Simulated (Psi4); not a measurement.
Run report: CAlClNO, single-point calculation

The run: single-point calculation of CAlClNO, multiplicity 2. Method and program: r2SCAN/def2-SVP, UKS, dispersion D4 (Psi4 1.11).

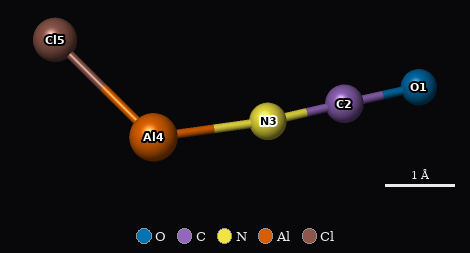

Figure 1. The structure (ball-and-stick view, seen at a tilt; atoms are numbered from 1 in the order of the input). Sticks mark near contacts. Bond lengths as drawn: Al–Cl 2.06 Å, Al–N 1.74 Å, C–N 1.20 Å and C–O 1.16 Å.

The input (calclno.in):
```
memory 1600 MB

molecule {
  0 2
  O     -1.726000    -0.301300     2.353900
  C     -1.034500    -0.244700     1.421600
  N     -0.321400    -0.196300     0.461800
  Al     0.694800     0.033100    -0.933400
  Cl     1.050000     1.913400    -1.707800
  symmetry c1
}

set basis def2-SVP
set reference uks

energy('r2scan-d4')
print_variables()
```

Hardware: 1 thread of Intel Xeon (Granite Rapids), 64 GiB of memory available, shared host.

Command:
```bash
psi4 -n 1 calclno.in calclno.out
```

Log:
```
Psi4 1.11 release

   => Loading Basis Set <=

    Name: DEF2-SVP
    Role: ORBITAL
    Keyword: BASIS

   => R2SCAN-D4(BJ,EEQ)ATM: Empirical Dispersion <=

        a1 =       0.515592
        a2 =       5.773429
       alp =      16.000000
        s6 =       1.000000
        s8 =       0.601875
        s9 =       1.000000
        ga =       3.000000
        gc =       2.000000
        wf =       6.000000

         ---------------------------------------------------------
                                   SCF
                              UKS Reference
                        1 Threads,   1525 MiB Core
         ---------------------------------------------------------

  ==> Geometry <==

    Molecular point group: c1
    Full point group: C1

    Geometry (in Angstrom), charge = 0, multiplicity = 2:

       Center              X                  Y                   Z               Mass
    ------------   -----------------  -----------------  -----------------  -----------------
         O           -1.831266264713    -0.852516099140     2.582168354095    15.994914619570
         C           -1.139766264713    -0.795916099140     1.649868354095    12.000000000000
         N           -0.426666264713    -0.747516099140     0.690068354095    14.003074004430
         AL           0.589533735287    -0.518116099140    -0.705131645905    26.981538530000
         CL           0.944733735287     1.362183900860    -1.479531645905    34.968852682000

  Running in c1 symmetry.

  Rotational constants: A =      0.47505  B =      0.04092  C =      0.03767 [cm^-1]
  Rotational constants: A =  14241.55592  B =   1226.63869  C =   1129.36540 [MHz]
  Nuclear repulsion =  209.542617516564633

  Charge       = 0
  Multiplicity = 2
  Electrons    = 51
  Nalpha       = 26
  Nbeta        = 25

  ==> Algorithm <==

  SCF Algorithm Type is DF.
  DIIS enabled.
  MOM disabled.
  Fractional occupation disabled.
  Guess Type is SAD.
  Energy threshold   = 1.00e-06
  Density threshold  = 1.00e-06
  Integral threshold = 1.00e-12

  ==> Primary Basis <==

  Basis Set: DEF2-SVP
    Blend: DEF2-SVP
    Number of shells: 34
    Number of basis functions: 78
    Number of Cartesian functions: 83
    Spherical Harmonics?: true
    Max angular momentum: 2

  ==> DFT Potential <==

   => LibXC <=

    Version 7.1.2

   => Composite Functional: R2SCAN-D4BJEEQATM <=

    r2SCAN Meta-GGA XC Functional  (0.1021/acs.jpclett.0c02405)

    Deriv               =              1
    GGA                 =           TRUE
    Meta                =           TRUE

    Exchange Hybrid     =          FALSE
    MP2 Hybrid          =          FALSE

   => Exchange Functionals <=

    1.0000   XC_MGGA_X_R2SCAN

   => Correlation Functionals <=

    1.0000   XC_MGGA_C_R2SCAN

   => LibXC Density Thresholds  <==

    XC_MGGA_C_R2SCAN:  1.00E-15
    XC_MGGA_X_R2SCAN:  1.00E-11

   => Molecular Quadrature <=

    Radial Scheme          =       TREUTLER
    Pruning Scheme         =           NONE
    Nuclear Scheme         =       TREUTLER

    Blocking Scheme        =         OCTREE
    BS radius alpha        =              1
    Pruning alpha          =              1
    Radial Points          =             75
    Spherical Points       =            302
    Total Points           =         108299
    Total Blocks           =            891
    Max Points             =            256
    Max Functions          =             74
    Weights Tolerance      =       1.00E-15

   => Loading Basis Set <=

    Name: (DEF2-SVP AUX)
    Role: JKFIT
    Keyword: DF_BASIS_SCF

  ==> Integral Setup <==

  DFHelper Memory: AOs need 0.023 GiB; user supplied 0.686 GiB.
  SCF_SUBTYPE=INCORE selected. In-core MEM_DF algorithm will be used.
  Using in-core AOs.

  ==> MemDFJK: Density-Fitted J/K Matrices <==

    J tasked:                   Yes
    K tasked:                    No
    wK tasked:                   No
    Memory [MiB]:               702
    Algorithm:                 Core
    Schwarz Cutoff:           1E-12
    Mask sparsity (%):       8.7114
    Fitting Condition:        1E-10

   => Auxiliary Basis Set <=

  Basis Set: (DEF2-SVP AUX)
    Blend: DEF2-UNIVERSAL-JKFIT
    Number of shells: 151
    Number of basis functions: 485
    Number of Cartesian functions: 585
    Spherical Harmonics?: true
    Max angular momentum: 4

  Cached 100.0% of DFT collocation blocks in 0.432 [GiB].

  Minimum eigenvalue in the overlap matrix is 3.0289003110E-03.
  Reciprocal condition number of the overlap matrix is 7.2901993110E-04.
    Using symmetric orthogonalization.

  ==> Pre-Iterations <==

  SCF Guess: Superposition of Atomic Densities via on-the-fly atomic UHF (no occupation information).

   -------------------------
    Irrep   Nso     Nmo
   -------------------------
     A         78      78
   -------------------------
    Total      78      78
   -------------------------

  ==> Iterations <==

                           Total Energy        Delta E     RMS |[F,P]|

   @DF-UKS iter SAD:  -869.92105612579076   -8.69921e+02   0.00000e+00
   @DF-UKS iter   1:  -870.03255942631802   -1.11503e-01   1.03422e-02 ADIIS/DIIS
   @DF-UKS iter   2:  -869.32202542808852    7.10534e-01   1.69649e-02 ADIIS/DIIS
   @DF-UKS iter   3:  -870.29306376160685   -9.71038e-01   2.88209e-03 ADIIS/DIIS
   @DF-UKS iter   4:  -870.29592367252087   -2.85991e-03   2.84426e-03 ADIIS/DIIS
   @DF-UKS iter   5:  -870.31551983435259   -1.95962e-02   7.06463e-04 ADIIS/DIIS
   @DF-UKS iter   6:  -870.31691579317214   -1.39596e-03   1.02010e-04 ADIIS/DIIS
   @DF-UKS iter   7:  -870.31694973320282   -3.39400e-05   4.12063e-05 DIIS
   @DF-UKS iter   8:  -870.31695653455802   -6.80136e-06   7.34634e-06 DIIS
   @DF-UKS iter   9:  -870.31695670303168   -1.68474e-07   4.28537e-06 DIIS
   @DF-UKS iter  10:  -870.31695676365496   -6.06233e-08   1.41055e-06 DIIS
   @DF-UKS iter  11:  -870.31695677212508   -8.47012e-09   3.26367e-07 DIIS
  Energy and wave function converged.

  ==> Post-Iterations <==

   Electrons on quadrature grid:
      Nalpha   =   26.0000007086 ; deviation = 7.086e-07
      Nbeta    =   25.0000006460 ; deviation = 6.460e-07
      Ntotal   =   51.0000013546 ; deviation = 1.355e-06

   @Spin Contamination Metric:   2.433602154E-03
   @S^2 Expected:                7.500000000E-01
   @S^2 Observed:                7.524336022E-01
   @S   Expected:                5.000000000E-01
   @S   Observed:                5.000000000E-01

    Orbital Energies [Eh]
    ---------------------

    Alpha Occupied:

       1A   -101.167346     2A    -55.810191     3A    -19.016007
       4A    -14.188219     5A    -10.189038     6A     -9.368474
       7A     -7.115697     8A     -7.111243     9A     -7.110602
      10A     -4.123090    11A     -2.666431    12A     -2.663200
      13A     -2.661237    14A     -1.068107    15A     -0.892149
      16A     -0.783598    17A     -0.532750    18A     -0.465798
      19A     -0.439545    20A     -0.439413    21A     -0.386542
      22A     -0.321620    23A     -0.320785    24A     -0.293606
      25A     -0.289911    26A     -0.207280

    Alpha Virtual:

      27A     -0.088693    28A     -0.006425    29A      0.026627
      30A      0.042380    31A      0.071638    32A      0.099938
      33A      0.135218    34A      0.274275    35A      0.279573
      36A      0.288978    37A      0.353385    38A      0.372363
      39A      0.423798    40A      0.441170    41A      0.473601
      42A      0.478439    43A      0.489432    44A      0.523209
      45A      0.631793    46A      0.669597    47A      0.746599
      48A      0.750657    49A      0.779627    50A      0.800090
      51A      0.834023    52A      0.886792    53A      0.902391
      54A      0.941845    55A      0.968390    56A      0.986380
      57A      1.022484    58A      1.113434    59A      1.122463
      60A      1.129964    61A      1.328359    62A      1.414899
      63A      1.541378    64A      1.542124    65A      1.571779
      66A      1.591509    67A      1.620862    68A      2.188751
      69A      2.191194    70A      2.537535    71A      2.549745
      72A      2.640040    73A      2.640090    74A      2.769808
      75A      3.409017    76A      3.451216    77A      3.460857
      78A      3.853496

    Beta Occupied:

       1A   -101.166376     2A    -55.807519     3A    -19.016010
       4A    -14.186298     5A    -10.188674     6A     -9.367907
       7A     -7.113781     8A     -7.110814     9A     -7.109727
      10A     -4.120009    11A     -2.662882    12A     -2.658221
      13A     -2.656571    14A     -1.067993    15A     -0.890718
      16A     -0.779009    17A     -0.526256    18A     -0.464977
      19A     -0.439423    20A     -0.438016    21A     -0.378901
      22A     -0.319150    23A     -0.315716    24A     -0.292595
      25A     -0.287199

    Beta Virtual:

      26A     -0.116013    27A     -0.049842    28A      0.002536
      29A      0.047307    30A      0.052176    31A      0.092043
      32A      0.122304    33A      0.145267    34A      0.296720
      35A      0.302453    36A      0.313609    37A      0.399011
      38A      0.414653    39A      0.442503    40A      0.443537
      41A      0.480195    42A      0.496468    43A      0.499425
      44A      0.544406    45A      0.639584    46A      0.677401
      47A      0.750381    48A      0.754072    49A      0.786577
      50A      0.806530    51A      0.845204    52A      0.893129
      53A      0.905453    54A      0.956310    55A      0.973540
      56A      0.990542    57A      1.033703    58A      1.116620
      59A      1.126499    60A      1.135268    61A      1.337858
      62A      1.425658    63A      1.542727    64A      1.543471
      65A      1.574614    66A      1.593997    67A      1.623262
      68A      2.193146    69A      2.195596    70A      2.541617
      71A      2.555333    72A      2.640120    73A      2.640164
      74A      2.773912    75A      3.414119    76A      3.452333
      77A      3.463012    78A      3.855199

    Final Occupation by Irrep:
              A
    DOCC [    25 ]
    SOCC [     1 ]
    NA   [    26 ]
    NB   [    25 ]

  @DF-UKS Final Energy:  -870.31695677212508

   => Energetics <=

    Nuclear Repulsion Energy =            209.5426175165646328
    One-Electron Energy =               -1617.4252974837820602
    Two-Electron Energy =                 605.3066300354830673
    DFT Exchange-Correlation Energy =     -67.7397585621353073
    Empirical Dispersion Energy =          -0.0011482782554295
    VV10 Nonlocal Energy =                  0.0000000000000000
    Total Energy =                       -870.3169567721250814

  UHF NO Occupations:
  HONO-2 :   24  A 1.9996287
  HONO-1 :   25  A 1.9992683
  HONO-0 :   26  A 1.0000000
  LUNO+0 :   27  A 0.0007317
  LUNO+1 :   28  A 0.0003713
  LUNO+2 :   29  A 0.0000558
  LUNO+3 :   30  A 0.0000227

Computation Completed

Properties will be evaluated at   0.000000,   0.000000,   0.000000 [a0]

Properties computed using the SCF density matrix

 Multipole Moments:

 ------------------------------------------------------------------------------------
     Multipole            Electronic (a.u.)      Nuclear  (a.u.)        Total (a.u.)
 ------------------------------------------------------------------------------------

 L = 1.  Multiply by 2.5417464519 to convert [e a0] to [Debye]
 Dipole X            :          1.7254302           -1.4191456            0.3062846
 Dipole Y            :          0.3934369           -0.7684024           -0.3749655
 Dipole Z            :         -2.3682889            2.0187681           -0.3495209
 Magnitude           :                                                    0.5971383

 ------------------------------------------------------------------------------------

	total time  =          8 seconds =       0.13 minutes

  Variable Map:
  ----------------------------------------------------------------------------
  "CURRENT ENERGY"                                    =>    -870.316956772125
  "CURRENT REFERENCE ENERGY"                          =>    -870.316956772125
  "DD SOLVATION ENERGY"                               =>       0.000000000000
  "DFT FUNCTIONAL TOTAL ENERGY"                       =>    -870.315808493870
  "DFT TOTAL ENERGY"                                  =>    -870.316956772125
  "DFT VV10 ENERGY"                                   =>       0.000000000000
  "DFT XC ENERGY"                                     =>     -67.739758562135
  "DISPERSION CORRECTION ENERGY"                      =>      -0.001148278255
  "GRID ELECTRONS ALPHA"                              =>      26.000000708622
  "GRID ELECTRONS BETA"                               =>      25.000000646000
  "GRID ELECTRONS TOTAL"                              =>      51.000001354622
  "NUCLEAR REPULSION ENERGY"                          =>     209.542617516565
  "ONE-ELECTRON ENERGY"                               =>   -1617.425297483782
  "PCM POLARIZATION ENERGY"                           =>       0.000000000000
  "PE ENERGY"                                         =>       0.000000000000
  "R2SCAN-D4(BJ,EEQ)ATM DISPERSION CORRECTION ENERGY" =>      -0.001148278255
  "SCF ITERATION ENERGY"                              =>    -870.316956772125
  "SCF ITERATIONS"                                    =>      11.000000000000
  "SCF TOTAL ENERGY"                                  =>    -870.316956772125
  "TWO-ELECTRON ENERGY"                               =>     605.306630035483
  "XC GRID RADIAL POINTS"                             =>      75.000000000000
  "XC GRID SPHERICAL POINTS"                          =>     302.000000000000
  "XC GRID TOTAL POINTS"                              =>  108299.000000000000

  Array Variable Map:
  ----------------------------------------------------------------------------
  "CURRENT DIPOLE"                                    =>       0.306284591529 ... -0.349520858548 1 by 3
  "SCF DIPOLE"                                        =>       0.306284591529 ... -0.349520858548 1 by 3
  "SCF TOTAL ENERGIES"                                =>    -869.921056125791 ... -870.316956772125 1 by 12

    Psi4 run time: 0:00:08.46
```

Summary:

```json
{"quantity": "outcome", "value": "converged"}
{"quantity": "total energy", "value": "−870.316957 hartree"}
{"quantity": "dispersion energy", "value": "−0.001148 hartree"}
{"quantity": "basis functions", "value": "78"}
{"quantity": "⟨S²⟩", "value": "0.752"}
{"quantity": "dipole moment", "value": "1.52 D"}
{"quantity": "wall time", "value": "9.6 s"}
{"quantity": "peak memory", "value": "0.67 GiB"}
```
